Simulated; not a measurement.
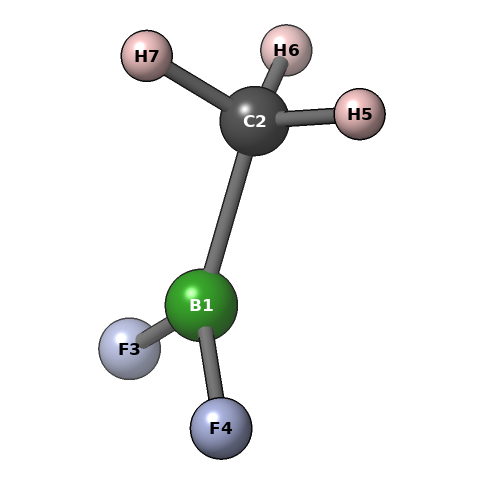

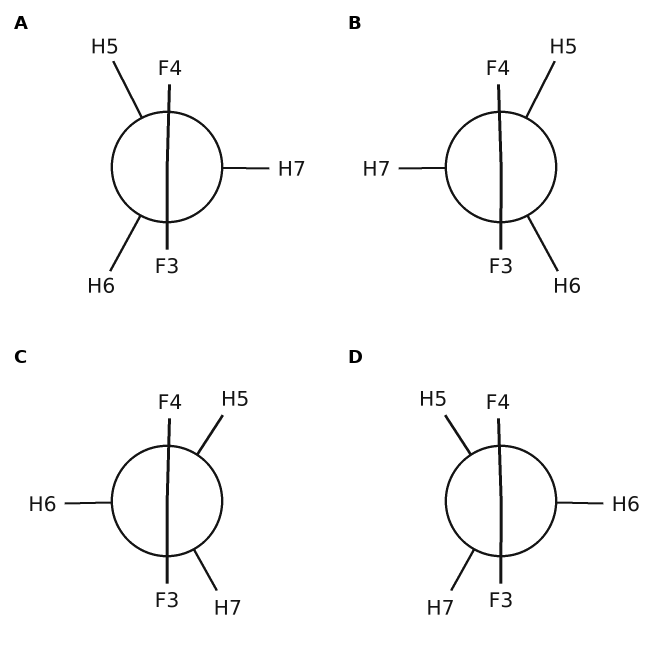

Distant atoms are faded towards the background colour. Bonds that would overlap in a projection are set slightly apart. The computed structure is the end point of a PBE-D4/def2-SVP optimisation. No frequency run is at hand to confirm it as a minimum.

**Which Newman projection shows the view along B1–C2, with B1 in front?**

B. The torsion angle F3–B1–C2–H5 is −153°, antiperiplanar (anti).

Cost: the run behind this (7 atoms in its input) took 12 s (wall time) on 2 threads of Arm Neoverse V1. The host was shared, and the program was a development build.
